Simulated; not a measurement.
# Sn4SeS3: a closer look at a trial structure

The task, for Sn4SeS3: get its elastic tensor, locate the band edges and the effective masses and see how the gap depends on the level of theory.

Method: DFT PBE, scalar-relativistic, plane waves, PAW, unless a step names another level.

1 further run of the same task is left out (set aside as unsound or not needed). Runs told in other sessions of the task aren't counted.

### Step 1. Starting point

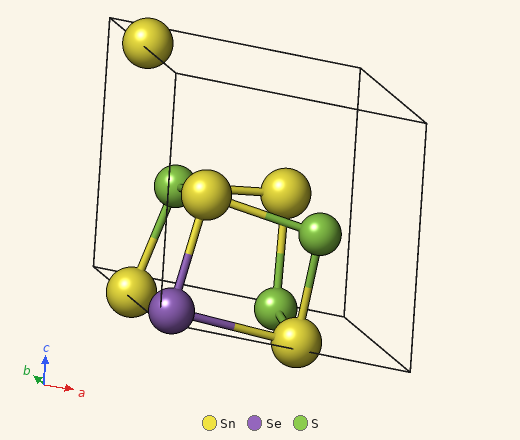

The starting structure, seen slightly off an axis (tin yellow, selenium purple, sulfur green). Atoms on the faces are drawn again on the opposite ones.

Coordinates:

```xyz
8
Lattice="6.0182 0.0141 0.0173 -0.1027 6.0129 0.0158 -1.4772 -1.5236 5.8954" Properties=species:S:1:pos:R:3 pbc="T T T"
Sn    0.5079    0.5533    2.9821
Sn    3.1696    3.5488    2.9199
Sn    3.3962    0.5355    0.0860
Sn    0.1688    3.4213    0.0153
Se    0.2845    0.2655    0.2650
S     3.5058    3.2336    0.3319
S     3.2365    0.2382    2.6688
S     0.5229    3.2377    2.6212
```

The cell was relaxed beforehand at this level, from a generated guess; it is a trial structure. At a tolerance of 0.02 Å it has space group P1 (No. 1); it has 26.71 Å³/atom, an uncorrected energy of -0.44 eV/atom over the elements and, on its mesh, gap 0.84 eV.

### Step 2. Elastic constants, atoms relaxed

Contents of input.yaml:

```yaml
crystal:
  lattice:
    - [6.0183109847, 0.0139598047, 0.017386554]
    - [-0.1028636129, 6.0136378527, 0.0155389728]
    - [-1.4770107438, -1.5240310053, 5.8958778833]
  atoms:
    - { symbol: Sn, position: [0.2119827323, 0.2193536196, 0.5044796358] }
    - { symbol: Sn, position: [0.6593997447, 0.713197457, 0.4914778608] }
    - { symbol: Sn, position: [0.5690232715, 0.0910648287, 0.0127185216] }
    - { symbol: Sn, position: [0.0380995054, 0.5691814639, 0.0010854355] }
    - { symbol: Se, position: [0.0591022549, 0.055288109, 0.044451276] }
    - { symbol: S, position: [0.6050317591, 0.5497335191, 0.0531634534] }
    - { symbol: S, position: [0.6508767643, 0.1521378802, 0.4503245216] }
    - { symbol: S, position: [0.2064839677, 0.6500431225, 0.4422992952] }
basis:
  ecutwfc: 420
kpoints:
  mp_grid: { grid: [6, 6, 6] }
hamiltonian:
  xc: pbe
scf:
  occupations: { method: fixed }
output:
  forces: true
  stress: true
  eigenvalues: true
  polarization: {}
elastic:
  mode: relaxed_ion
  stencil: two_point
```

Started as:

```sh
dft run input.yaml --threads 4 --pin off --max-ram 8192MiB --backend cpu --events-out ev --progress --plain --runs-dir out
```

Log:

```text
Warning: RAYON_NUM_THREADS=4 ignored (pool sized by the plan → 4); use --threads N
Engine: dft, aarch64-unknown-linux-gnu
Pseudopotentials: kind: paw
Pseudopotential: Sn, paw, valence charge 14, recommended cutoff 420 eV (normal), Sn.paw
Pseudopotential: Se, paw, valence charge 16, recommended cutoff 420 eV (normal), Se.paw
Pseudopotential: S, paw, valence charge 6, recommended cutoff 420 eV (normal), S.paw
Functional definition: PBE
  parameter kappa = 0.804
  parameter beta = 0.06672455060314922
  exchange = pbe_x(kappa = kappa, mu = beta*pi^2/3)
  correlation = pbe_c(beta = beta)
Crystal: 8 atoms, lattice volume = 213.691 Å³
Basis set: ecut = 420 eV, 4181 PW (Γ), exchange–correlation on 90×90×90 points (8 copies of the dense FFT grid, shifted against one another)
Bands: 54, of which v1, the nominal top of the filled ones, is band 45 counted from 1 (44 counted from 0)
Symmetry: 1 space group operations
Space group: P1 (ITA 1), of the structure as read, at distance tolerance 6.0e-5 Å
k-points: 112 of 216 (time reversal used)
Non-local potential: Sn, projectors of the file, l = 0: 2, l = 1: 2, l = 2: 2, l = 3: 2
Non-local potential: Se, projectors of the file, l = 0: 2, l = 1: 2, l = 2: 3, l = 3: 1
Non-local potential: S, projectors of the file, l = 0: 2, l = 1: 2, l = 2: 2
PAW form: soft (Blöchl's): semilocal exchange-correlation on the pseudo side does not see the compensation charge
PAW one-centre angular grid: Sn, 590 points (default); XC on 64 Gauss nodes
PAW one-centre angular grid: Se, 590 points (default); XC on 64 Gauss nodes
PAW one-centre angular grid: S, 110 points (default); XC on 64 Gauss nodes
Initial density: superposition of atomic densities (neutral atoms: chi_scale 0, normalization atom), corrected by the library's trained network
Initial wavefunctions: pseudopotential atomic-orbital guess
Functional: x = pbe(κ = 0.804, μ = 0.2195149727645171), c = pbe(β = 0.06672455060314922)
SCF iter   1: F=—  HF=-32275.618855 eV  |F-HF|=—  |Δ(HF+E_count)|=         —  Δρ=1.29e-3  dr2=4.66e-3  ethr=1.77e-3  ⟨swp⟩=4.9  Hψ=20131  notcnv=0  defer=724
preconditioner: auto → Resta (q_TF=auto, 2.362 Å⁻¹)  ε∞=3.0  [insulator: Δε(μ)=0.836 eV  Ē_g=16.223 eV  n_scr=46 (ndim 8)  ℏωp=22.7 eV  f_vac=0.001  ε∞_Penn≈3.0]
SCF iter   2: F=—  HF=-32275.616355 eV  |F-HF|=—  |Δ(HF+E_count)|=   2.50e-3  Δρ=7.22e-4  dr2=8.23e-4  ethr=5.18e-6  ⟨swp⟩=2.6  Hψ=12409  notcnv=0  defer=784
SCF iter   3: F=—  HF=-32275.616638 eV  |F-HF|=—  |Δ(HF+E_count)|=   2.83e-4  Δρ=3.58e-4  dr2=2.06e-4  ethr=9.15e-7  ⟨swp⟩=3.0  Hψ=10946  notcnv=0  defer=784
SCF iter   4: F=—  HF=-32275.616845 eV  |F-HF|=—  |Δ(HF+E_count)|=   2.07e-4  Δρ=7.49e-5  dr2=1.41e-5  ethr=2.29e-7  ⟨swp⟩=2.0  Hψ=7930  notcnv=0  defer=575
SCF iter   5: F=—  HF=-32275.616853 eV  |F-HF|=—  |Δ(HF+E_count)|=   8.55e-6  Δρ=2.28e-5  dr2=1.65e-6  ethr=1.57e-8  ⟨swp⟩=2.0  Hψ=10730  notcnv=0  defer=428
SCF iter   6: F=—  HF=-32275.616805 eV  |F-HF|=—  |Δ(HF+E_count)|=   4.83e-5  Δρ=8.14e-6  dr2=1.91e-7  ethr=1.84e-9  ⟨swp⟩=2.0  Hψ=10731  notcnv=0  defer=368
SCF iter   7: F=—  HF=-32275.616805 eV  |F-HF|=—  |Δ(HF+E_count)|=   6.44e-8  Δρ=2.50e-6  dr2=1.58e-8  ethr=2.12e-10  ⟨swp⟩=2.0  Hψ=10730  notcnv=0  defer=368
SCF iter   8: F=—  HF=-32275.616805 eV  |F-HF|=—  |Δ(HF+E_count)|=   1.32e-9  Δρ=7.52e-7  dr2=1.27e-9  ethr=1.76e-11  ⟨swp⟩=2.0  Hψ=10730  notcnv=0  defer=368
SCF iter   9: F=—  HF=-32275.616805 eV  |F-HF|=—  |Δ(HF+E_count)|=  7.68e-10  Δρ=1.98e-7  dr2=1.46e-10  ethr=1.41e-12  ⟨swp⟩=2.0  Hψ=10730  notcnv=0  defer=368
SCF iter  10: F=—  HF=-32275.616805 eV  |F-HF|=—  |Δ(HF+E_count)|=  3.27e-11  Δρ=6.21e-8  dr2=1.14e-11  ethr=1.62e-13 (applied; sched 1.00e-12)  ⟨swp⟩=2.0  Hψ=10730  notcnv=0  defer=368
SCF iter  11: F=—  HF=-32275.616805 eV  |F-HF|=—  |Δ(HF+E_count)|=  7.28e-12  Δρ=2.06e-8  dr2=9.40e-13  ethr=1.27e-14 (applied; sched 1.00e-12)  ⟨swp⟩=2.0  Hψ=7983  notcnv=0  defer=368
SCF iter  12: F=—  HF=-32275.616805 eV  |F-HF|=—  |Δ(HF+E_count)|=    0.00e0  Δρ=6.04e-9  dr2=1.15e-13  ethr=1.04e-15 (applied; sched 1.00e-12)  ⟨swp⟩=2.0  Hψ=10218  notcnv=0  defer=368
SCF iter  13: F=-32275.616805 eV  HF=-32275.616805 eV  |F-HF|=1.46e-11  |Δ(HF+E_count)|=  7.28e-12  Δρ=1.71e-9  dr2=6.47e-15  ethr=1.00e-12  ⟨swp⟩=12.4  Hψ=30354  notcnv=0
SCF 1 converged in 13 iterations: F = -32275.616805 eV  dr2 = 6.47e-15
relax step   1: F+E_penalty+E_count = -32275.61680483 eV  Δ(F+E_penalty+E_count) = +0.000e0 eV  max|allowed force component| = 5.943e-4 eV/Å  Δτ_max = 0.0000 Å  (13 SCF iters, accepted)
Initial density: handed on by an earlier stage of this run
Initial wavefunctions: pseudopotential atomic-orbital guess (no wavefunctions were taken with the density)
iter 1 solved again at ethr=1.99e-6 eV; its pass at ethr=3.10e-3 eV (dr2=1.79e-3 eV) is discarded
SCF iter   1: F=—  HF=-32275.617459 eV  |F-HF|=—  |Δ(HF+E_count)|=         —  Δρ=9.32e-4  dr2=1.46e-3  ethr=1.99e-6  ⟨swp⟩=2.7  Hψ=32286  notcnv=0  defer=783
preconditioner: auto → Resta (q_TF=auto, 2.362 Å⁻¹)  ε∞=3.0  [insulator: Δε(μ)=0.839 eV  Ē_g=16.225 eV  n_scr=46 (ndim 8)  ℏωp=22.7 eV  f_vac=0.001  ε∞_Penn≈3.0]
SCF iter   2: F=—  HF=-32275.616901 eV  |F-HF|=—  |Δ(HF+E_count)|=   5.59e-4  Δρ=3.32e-4  dr2=1.29e-4  ethr=1.63e-6  ⟨swp⟩=2.0  Hψ=10503  notcnv=0  defer=784
SCF iter   3: F=—  HF=-32275.616852 eV  |F-HF|=—  |Δ(HF+E_count)|=   4.86e-5  Δρ=5.06e-5  dr2=1.38e-6  ethr=1.43e-7  ⟨swp⟩=2.0  Hψ=10814  notcnv=0  defer=690
SCF iter   4: F=—  HF=-32275.616805 eV  |F-HF|=—  |Δ(HF+E_count)|=   4.73e-5  Δρ=1.17e-5  dr2=2.43e-7  ethr=1.53e-9  ⟨swp⟩=2.0  Hψ=10728  notcnv=0  defer=417
SCF iter   5: F=—  HF=-32275.616805 eV  |F-HF|=—  |Δ(HF+E_count)|=   5.07e-7  Δρ=3.97e-6  dr2=4.96e-8  ethr=2.70e-10  ⟨swp⟩=2.0  Hψ=10728  notcnv=0  defer=422
SCF iter   6: F=—  HF=-32275.616805 eV  |F-HF|=—  |Δ(HF+E_count)|=   1.56e-8  Δρ=9.26e-7  dr2=2.60e-9  ethr=5.51e-11  ⟨swp⟩=2.0  Hψ=10728  notcnv=0  defer=422
SCF iter   7: F=—  HF=-32275.616805 eV  |F-HF|=—  |Δ(HF+E_count)|=  3.86e-10  Δρ=3.20e-7  dr2=4.17e-10  ethr=2.89e-12  ⟨swp⟩=2.0  Hψ=10728  notcnv=0  defer=422
SCF iter   8: F=—  HF=-32275.616805 eV  |F-HF|=—  |Δ(HF+E_count)|=  3.64e-12  Δρ=1.13e-7  dr2=4.06e-11  ethr=4.64e-13 (applied; sched 1.00e-12)  ⟨swp⟩=2.0  Hψ=10728  notcnv=0  defer=422
SCF iter   9: F=—  HF=-32275.616805 eV  |F-HF|=—  |Δ(HF+E_count)|=  3.27e-11  Δρ=3.27e-8  dr2=2.91e-12  ethr=4.51e-14 (applied; sched 1.00e-12)  ⟨swp⟩=2.0  Hψ=7907  notcnv=0  defer=422
SCF iter  10: F=—  HF=-32275.616805 eV  |F-HF|=—  |Δ(HF+E_count)|=  3.64e-12  Δρ=1.10e-8  dr2=3.85e-13  ethr=3.24e-15 (applied; sched 1.00e-12)  ⟨swp⟩=2.0  Hψ=10728  notcnv=0  defer=422
SCF iter  11: F=-32275.616805 eV  HF=-32275.616805 eV  |F-HF|=0.00e0  |Δ(HF+E_count)|=  7.28e-12  Δρ=3.10e-9  dr2=3.40e-14  ethr=1.00e-12  ⟨swp⟩=5.0  Hψ=22915  notcnv=0
SCF 2 converged in 11 iterations: F = -32275.616805 eV  dr2 = 3.40e-14
relax step   2: F+E_penalty+E_count = -32275.61680511 eV  Δ(F+E_penalty+E_count) = -2.798e-7 eV  max|allowed force component| = 5.960e-4 eV/Å  Δτ_max = 0.0003 Å  (11 SCF iters, accepted)
Initial wavefunctions: those handed on with the density
iter 1 solved again at ethr=1.57e-10 eV; its pass at ethr=3.10e-3 eV (dr2=1.42e-7 eV) is discarded
SCF iter   1: F=—  HF=-32275.616806 eV  |F-HF|=—  |Δ(HF+E_count)|=         —  Δρ=1.01e-5  dr2=1.45e-7  ethr=1.57e-10  ⟨swp⟩=2.3  Hψ=19103  notcnv=0  defer=379
preconditioner: auto → Resta (q_TF=auto, 2.362 Å⁻¹)  ε∞=3.0  [insulator: Δε(μ)=0.838 eV  Ē_g=16.224 eV  n_scr=46 (ndim 8)  ℏωp=22.7 eV  f_vac=0.001  ε∞_Penn≈3.0]
SCF iter   2: F=—  HF=-32275.616805 eV  |F-HF|=—  |Δ(HF+E_count)|=   4.20e-7  Δρ=4.91e-6  dr2=3.32e-8  ethr=1.57e-10  ⟨swp⟩=2.3  Hψ=8224  notcnv=0  defer=379
SCF iter   3: F=—  HF=-32275.616805 eV  |F-HF|=—  |Δ(HF+E_count)|=  9.93e-10  Δρ=9.55e-7  dr2=2.15e-9  ethr=3.69e-11  ⟨swp⟩=2.0  Hψ=10730  notcnv=0  defer=379
SCF iter   4: F=—  HF=-32275.616805 eV  |F-HF|=—  |Δ(HF+E_count)|=  4.22e-10  Δρ=3.01e-7  dr2=2.26e-10  ethr=2.39e-12  ⟨swp⟩=2.1  Hψ=8099  notcnv=0  defer=379
SCF iter   5: F=—  HF=-32275.616805 eV  |F-HF|=—  |Δ(HF+E_count)|=  2.91e-11  Δρ=8.54e-8  dr2=2.18e-11  ethr=2.51e-13 (applied; sched 1.00e-12)  ⟨swp⟩=2.0  Hψ=10405  notcnv=0  defer=379
SCF iter   6: F=—  HF=-32275.616805 eV  |F-HF|=—  |Δ(HF+E_count)|=  7.28e-12  Δρ=2.88e-8  dr2=2.00e-12  ethr=2.42e-14 (applied; sched 1.00e-12)  ⟨swp⟩=2.0  Hψ=10730  notcnv=0  defer=379
SCF iter   7: F=—  HF=-32275.616805 eV  |F-HF|=—  |Δ(HF+E_count)|=  3.64e-12  Δρ=1.06e-8  dr2=3.52e-13  ethr=2.22e-15 (applied; sched 1.00e-12)  ⟨swp⟩=2.0  Hψ=10730  notcnv=0  defer=379
SCF iter   8: F=-32275.616805 eV  HF=-32275.616805 eV  |F-HF|=3.64e-12  |Δ(HF+E_count)|=  3.64e-12  Δρ=3.29e-9  dr2=2.97e-14  ethr=1.00e-12  ⟨swp⟩=5.0  Hψ=23028  notcnv=0
SCF 3 converged in 8 iterations: F = -32275.616805 eV  dr2 = 2.97e-14
relax step   3: F+E_penalty+E_count = -32275.61680533 eV  Δ(F+E_penalty+E_count) = -2.173e-7 eV  max|allowed force component| = 1.964e-4 eV/Å  Δτ_max = 0.0002 Å  (8 SCF iters, accepted)
[... from here on, the SCF cycles and remarks between the steps are left out ...]
relax step   4: F+E_penalty+E_count = -32275.61680537 eV  Δ(F+E_penalty+E_count) = -4.601e-8 eV  max|allowed force component| = 2.515e-4 eV/Å  Δτ_max = 0.0001 Å  (8 SCF iters, accepted)
relax step   5: F+E_penalty+E_count = -32275.61680539 eV  Δ(F+E_penalty+E_count) = -1.808e-8 eV  max|allowed force component| = 2.288e-5 eV/Å  Δτ_max = 0.0001 Å  (7 SCF iters, accepted)
relax step   1: F+E_penalty+E_count = -32275.61650162 eV  Δ(F+E_penalty+E_count) = +0.000e0 eV  max|allowed force component| = 1.389e-2 eV/Å  Δτ_max = 0.0000 Å  (13 SCF iters, accepted)
relax step   2: F+E_penalty+E_count = -32275.61660698 eV  Δ(F+E_penalty+E_count) = -1.054e-4 eV  max|allowed force component| = 8.658e-3 eV/Å  Δτ_max = 0.0039 Å  (10 SCF iters, accepted)
relax step   3: F+E_penalty+E_count = -32275.61665573 eV  Δ(F+E_penalty+E_count) = -4.875e-5 eV  max|allowed force component| = 4.576e-3 eV/Å  Δτ_max = 0.0018 Å  (10 SCF iters, accepted)
relax step   4: F+E_penalty+E_count = -32275.61664664 eV  Δ(F+E_penalty+E_count) = +9.085e-6 eV  max|allowed force component| = 8.281e-3 eV/Å  Δτ_max = 0.0080 Å  (11 SCF iters, rejected (line search))
relax step   5: F+E_penalty+E_count = -32275.61669310 eV  Δ(F+E_penalty+E_count) = -3.737e-5 eV  max|allowed force component| = 1.176e-3 eV/Å  Δτ_max = 0.0040 Å  (11 SCF iters, accepted)
relax step   6: F+E_penalty+E_count = -32275.61668465 eV  Δ(F+E_penalty+E_count) = +8.449e-6 eV  max|allowed force component| = 3.271e-3 eV/Å  Δτ_max = 0.0031 Å  (10 SCF iters, rejected (line search))
relax step   7: F+E_penalty+E_count = -32275.61669552 eV  Δ(F+E_penalty+E_count) = -2.422e-6 eV  max|allowed force component| = 1.170e-4 eV/Å  Δτ_max = 0.0010 Å  (10 SCF iters, accepted)
relax step   8: F+E_penalty+E_count = -32275.61669554 eV  Δ(F+E_penalty+E_count) = -2.201e-8 eV  max|allowed force component| = 5.092e-5 eV/Å  Δτ_max = 0.0001 Å  (7 SCF iters, accepted)
relax step   9: F+E_penalty+E_count = -32275.61669555 eV  Δ(F+E_penalty+E_count) = -1.255e-9 eV  max|allowed force component| = 1.317e-5 eV/Å  Δτ_max = 0.0000 Å  (7 SCF iters, accepted)
relax step   1: F+E_penalty+E_count = -32275.61652543 eV  Δ(F+E_penalty+E_count) = +0.000e0 eV  max|allowed force component| = 1.356e-2 eV/Å  Δτ_max = 0.0000 Å  (12 SCF iters, accepted)
relax step   2: F+E_penalty+E_count = -32275.61662981 eV  Δ(F+E_penalty+E_count) = -1.044e-4 eV  max|allowed force component| = 8.651e-3 eV/Å  Δτ_max = 0.0039 Å  (10 SCF iters, accepted)
relax step   3: F+E_penalty+E_count = -32275.61667853 eV  Δ(F+E_penalty+E_count) = -4.872e-5 eV  max|allowed force component| = 4.705e-3 eV/Å  Δτ_max = 0.0018 Å  (10 SCF iters, accepted)
relax step   4: F+E_penalty+E_count = -32275.61666808 eV  Δ(F+E_penalty+E_count) = +1.045e-5 eV  max|allowed force component| = 8.308e-3 eV/Å  Δτ_max = 0.0078 Å  (11 SCF iters, rejected (line search))
relax step   5: F+E_penalty+E_count = -32275.61671707 eV  Δ(F+E_penalty+E_count) = -3.854e-5 eV  max|allowed force component| = 1.069e-3 eV/Å  Δτ_max = 0.0039 Å  (11 SCF iters, accepted)
relax step   6: F+E_penalty+E_count = -32275.61671868 eV  Δ(F+E_penalty+E_count) = -1.612e-6 eV  max|allowed force component| = 5.218e-4 eV/Å  Δτ_max = 0.0009 Å  (9 SCF iters, accepted)
relax step   7: F+E_penalty+E_count = -32275.61671895 eV  Δ(F+E_penalty+E_count) = -2.713e-7 eV  max|allowed force component| = 5.369e-5 eV/Å  Δτ_max = 0.0003 Å  (8 SCF iters, accepted)
relax step   8: F+E_penalty+E_count = -32275.61671895 eV  Δ(F+E_penalty+E_count) = -1.513e-9 eV  max|allowed force component| = 1.921e-5 eV/Å  Δτ_max = 0.0000 Å  (7 SCF iters, accepted)
relax step   1: F+E_penalty+E_count = -32275.61649742 eV  Δ(F+E_penalty+E_count) = +0.000e0 eV  max|allowed force component| = 1.184e-2 eV/Å  Δτ_max = 0.0000 Å  (13 SCF iters, accepted)
relax step   2: F+E_penalty+E_count = -32275.61657385 eV  Δ(F+E_penalty+E_count) = -7.643e-5 eV  max|allowed force component| = 1.048e-2 eV/Å  Δτ_max = 0.0040 Å  (10 SCF iters, accepted)
relax step   3: F+E_penalty+E_count = -32275.61661537 eV  Δ(F+E_penalty+E_count) = -4.153e-5 eV  max|allowed force component| = 2.983e-3 eV/Å  Δτ_max = 0.0021 Å  (10 SCF iters, accepted)
relax step   4: F+E_penalty+E_count = -32275.61663378 eV  Δ(F+E_penalty+E_count) = -1.841e-5 eV  max|allowed force component| = 1.065e-3 eV/Å  Δτ_max = 0.0023 Å  (10 SCF iters, accepted)
relax step   5: F+E_penalty+E_count = -32275.61663428 eV  Δ(F+E_penalty+E_count) = -5.003e-7 eV  max|allowed force component| = 3.498e-4 eV/Å  Δτ_max = 0.0005 Å  (8 SCF iters, accepted)
relax step   6: F+E_penalty+E_count = -32275.61663438 eV  Δ(F+E_penalty+E_count) = -9.943e-8 eV  max|allowed force component| = 5.809e-5 eV/Å  Δτ_max = 0.0003 Å  (8 SCF iters, accepted)
relax step   7: F+E_penalty+E_count = -32275.61663438 eV  Δ(F+E_penalty+E_count) = -1.754e-9 eV  max|allowed force component| = 1.505e-5 eV/Å  Δτ_max = 0.0000 Å  (6 SCF iters, accepted)
relax step   1: F+E_penalty+E_count = -32275.61651179 eV  Δ(F+E_penalty+E_count) = +0.000e0 eV  max|allowed force component| = 1.154e-2 eV/Å  Δτ_max = 0.0000 Å  (13 SCF iters, accepted)
relax step   2: F+E_penalty+E_count = -32275.61658619 eV  Δ(F+E_penalty+E_count) = -7.440e-5 eV  max|allowed force component| = 1.053e-2 eV/Å  Δτ_max = 0.0040 Å  (10 SCF iters, accepted)
relax step   3: F+E_penalty+E_count = -32275.61662756 eV  Δ(F+E_penalty+E_count) = -4.137e-5 eV  max|allowed force component| = 3.034e-3 eV/Å  Δτ_max = 0.0021 Å  (10 SCF iters, accepted)
relax step   4: F+E_penalty+E_count = -32275.61664620 eV  Δ(F+E_penalty+E_count) = -1.864e-5 eV  max|allowed force component| = 1.093e-3 eV/Å  Δτ_max = 0.0024 Å  (10 SCF iters, accepted)
SCF iter   1: F=—  HF=-32275.616696 eV  |F-HF|=—  |Δ(HF+E_count)|=         —  Δρ=2.31e-5  dr2=9.17e-7  ethr=1.12e-8  ⟨swp⟩=4.7  Hψ=15347  notcnv=0  defer=710
SCF iter   2: F=—  HF=-32275.616647 eV  |F-HF|=—  |Δ(HF+E_count)|=   4.96e-5  Δρ=1.10e-5  dr2=1.79e-7  ethr=1.02e-9  ⟨swp⟩=3.0  Hψ=11929  notcnv=0  defer=364
SCF iter   3: F=—  HF=-32275.616647 eV  |F-HF|=—  |Δ(HF+E_count)|=   1.29e-8  Δρ=2.58e-6  dr2=1.32e-8  ethr=1.99e-10  ⟨swp⟩=2.0  Hψ=10503  notcnv=0  defer=364
SCF iter   4: F=—  HF=-32275.616647 eV  |F-HF|=—  |Δ(HF+E_count)|=   2.48e-9  Δρ=5.88e-7  dr2=9.34e-10  ethr=1.46e-11  ⟨swp⟩=3.0  Hψ=10407  notcnv=0  defer=364
SCF iter   5: F=—  HF=-32275.616647 eV  |F-HF|=—  |Δ(HF+E_count)|=  1.42e-10  Δρ=1.78e-7  dr2=9.44e-11  ethr=1.04e-12  ⟨swp⟩=2.9  Hψ=10422  notcnv=0  defer=364
SCF iter   6: F=—  HF=-32275.616647 eV  |F-HF|=—  |Δ(HF+E_count)|=  1.82e-11  Δρ=6.65e-8  dr2=1.21e-11  ethr=1.05e-13 (applied; sched 1.00e-12)  ⟨swp⟩=2.0  Hψ=10727  notcnv=0  defer=364
SCF iter   7: F=—  HF=-32275.616647 eV  |F-HF|=—  |Δ(HF+E_count)|=  1.82e-11  Δρ=2.08e-8  dr2=1.20e-12  ethr=1.35e-14 (applied; sched 1.00e-12)  ⟨swp⟩=2.0  Hψ=10727  notcnv=0  defer=364
SCF iter   8: F=—  HF=-32275.616647 eV  |F-HF|=—  |Δ(HF+E_count)|=    0.00e0  Δρ=6.49e-9  dr2=1.20e-13  ethr=1.33e-15 (applied; sched 1.00e-12)  ⟨swp⟩=2.0  Hψ=10727  notcnv=0  defer=364
SCF iter   9: F=-32275.616647 eV  HF=-32275.616647 eV  |F-HF|=7.28e-12  |Δ(HF+E_count)|=  3.64e-12  Δρ=2.06e-9  dr2=1.07e-14  ethr=1.00e-12  ⟨swp⟩=5.0  Hψ=22043  notcnv=0
SCF 38 converged in 9 iterations: F = -32275.616647 eV  dr2 = 1.07e-14
relax step   5: F+E_penalty+E_count = -32275.61664681 eV  Δ(F+E_penalty+E_count) = -6.031e-7 eV  max|allowed force component| = 3.247e-4 eV/Å  Δτ_max = 0.0005 Å  (9 SCF iters, accepted)
SCF iter   1: F=—  HF=-32275.616647 eV  |F-HF|=—  |Δ(HF+E_count)|=         —  Δρ=6.14e-6  dr2=6.87e-8  ethr=9.26e-10  ⟨swp⟩=5.0  Hψ=21117  notcnv=0  defer=367
Step cancelled. What follows is not a result of the run: it is the report of the last solve that finished, which converged after 9 SCF iterations.
Free energy (F): -32275.616647 eV
Harris-Foulkes:  -32275.616647 eV  (|F-HF|=7.28e-12)
Internal energy: -32275.616647 eV  (E = F + TS)
E sigma→0 (E₀):  -32275.616647 eV
Fermi energy:    7.266922 eV
--- Per-component energies (eV) ---
  E_band       = -859.323568
  E_kinetic    = 1176.347888
  E_local      = -7247.418476  (includes V_loc(G=0)·N_el)
  E_nonlocal   = -641.132551
  E_hartree    = 3897.790271
  E_xc         = -1926.546867
  E_vxc        = -744.055420  (∫ρ·V_xc dr)
  E_paw        = -20246.231345  (= ΣΔE_a)
  E_vpaw       = -1198.644976  (= ΣTr[D̂ρ^β])
  E_aug_tail   = -0.000576  (compensation charges beyond the density's cutoff)
  E_ewald      = -7288.424991
  E_smearing   = -0.000000  (= −TS)
  E_closure    = -0.000000  (closes the sum)
  Σ components = -32275.616647   (vs F -32275.616647, Δ=0.00e0)
--- Forces (eV/Å), atoms counted from 1 ---
  atom   1  Sn     0.00003968    -0.00011265     0.00013016
  atom   2  Sn    -0.00007078    -0.00006335     0.00000271
  atom   3  Sn    -0.00032470     0.00014418     0.00002256
  atom   4  Sn     0.00010142     0.00006235     0.00001751
  atom   5  Se    -0.00003087     0.00000678    -0.00015982
  atom   6  S      0.00013560     0.00014210    -0.00005712
  atom   7  S      0.00003245    -0.00032232     0.00009898
  atom   8  S      0.00011717     0.00014289    -0.00005479
  max |Σ_I F_I| component: 1.89e-7 eV/Å
End of that report.
Error: SIGTERM received: cancelled by the caller after 1 completed SCF iterations
```

It took 22 min on 4 threads of Arm Neoverse V2, shared host.

It was stopped at the time limit.

(Continued in part 2 of 2.)
